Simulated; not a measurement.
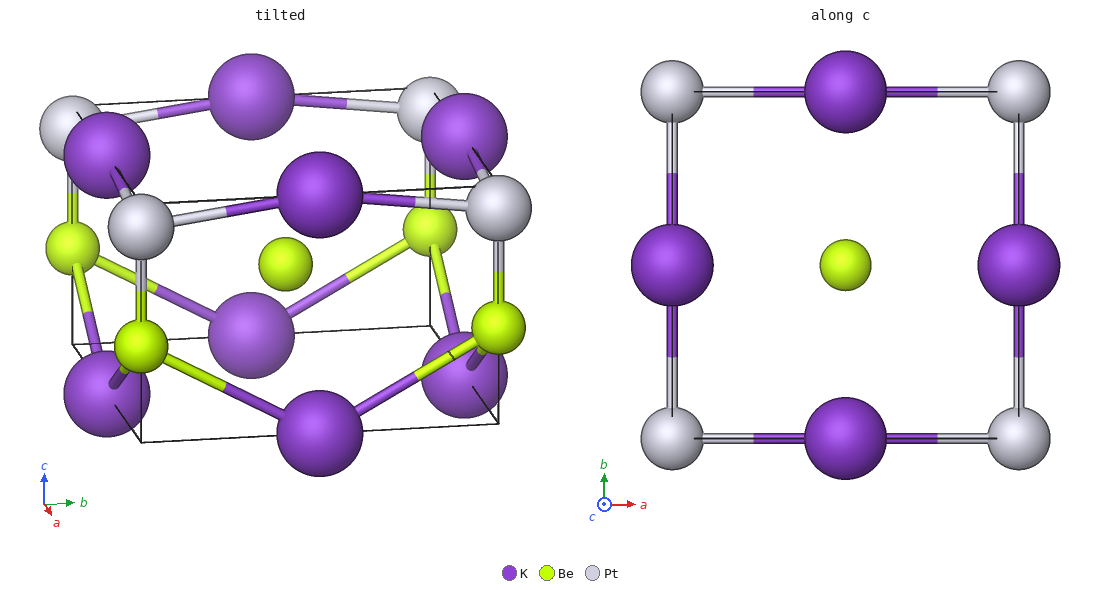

We look at a ball-and-stick model of the crystal slightly off an axis and along the c axis. Lines trace the edges of the conventional unit cell. Cell: a = 6.25 Å, b = 6.25 Å, c = 4.26 Å, α = 90.00°, β = 90.00°, γ = 90.00°.

Its origin is a random cell made by a generator, so it need not be a real form of the compound. Earlier steps of the study may have refined or changed the cell and positions. A calculation with the program used it as input.

### What is this?

The formula is K2Be2Pt. It takes space group P4mm (No. 99) on a primitive tetragonal lattice. In the cell are 2 K, 2 Be, 1 Pt, which makes 1 formula unit. With all contacts inside bonding distance counted, the coordination numbers are K 4, Be 0 to 6 (mean 3.0) and Pt 6.

Results below were computed with DFT PBE, scalar-relativistic, plane waves, PAW; the settings were wavefunction cutoff 420 eV, a 6×6×10 grid in reciprocal space, Gaussian smearing of 0.1 eV, no spin polarisation.

### Predict the gap.

A metal: bands cross the Fermi level.

### State the Bader charges by element.

K +0.72 e; Be -0.42 to +1.28 e; Pt -2.30 e.

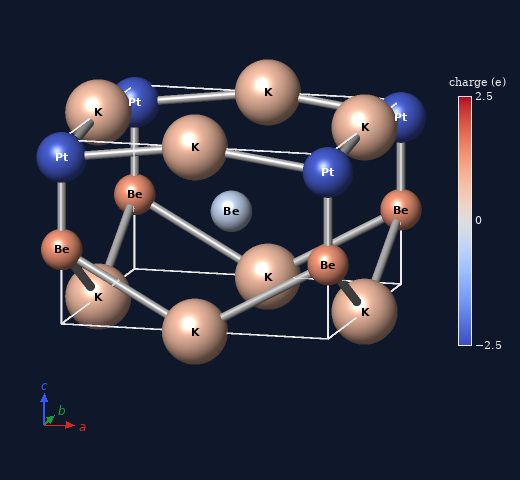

The atoms coloured by those charges. The run's cell of 5 atoms is drawn, so axes and origin can differ from the first picture.

### Are forces and stress small enough to call this relaxed?

Yes. All forces vanish to within 0.01 eV/Å. The pressure is 0.0 GPa, close to zero.

Time and hardware: the PBE single point behind this (5 atoms in its input) needed 2.1 min (wall time) on one thread of Arm Neoverse V2, with a peak memory of 0.67 GiB. Command: `dft run input.yaml --threads 1 --pin off --max-ram 2560MiB --backend cpu --events-out ev --progress --plain --runs-dir out`. The host was shared, so the time is rough. The program was a development build.
